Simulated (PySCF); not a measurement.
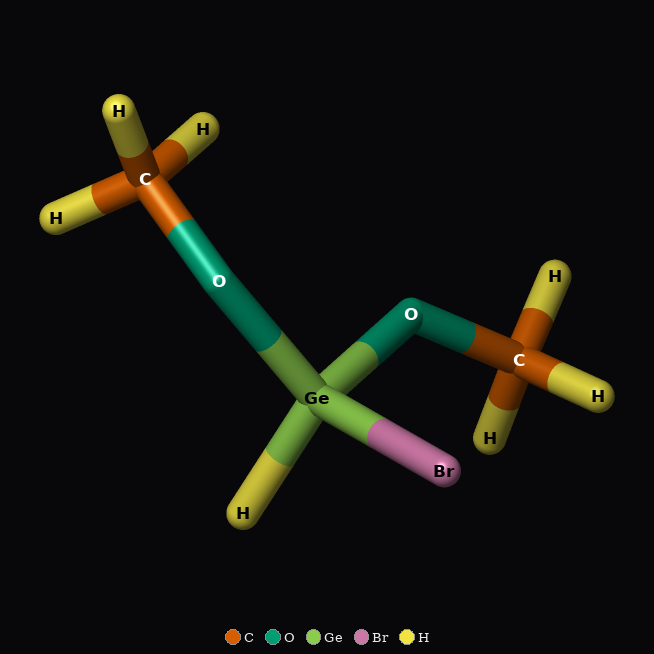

The computed structure is the end point of a GFN2-xTB optimisation. No frequency run is at hand to confirm it as a minimum. Method: PBE0/def2-SVPD, gas phase (PySCF 2.14.0). Excitations: vertical, linear response.

Estimate the LUMO energy (Kohn–Sham orbital).

Answer. −0.23 eV.

Estimate the HOMO energy (Kohn–Sham orbital).

Answer. −8.28 eV.

What is the lowest vertical singlet excitation?

Answer. 6.79 eV.

Estimate the brightest of the 8 lowest singlets.

Answer. 6.89 eV.

The geometry is semi-empirical. Around Br, Ge such bond lengths and angles can be off by a tenth of an ångström or more and by several degrees, and values that hang on the shape move with them.

The TDDFT PBE0/def2-SVPD run behind this (13 atoms in its input) needed 30 s of wall time on one thread (processor not recorded).
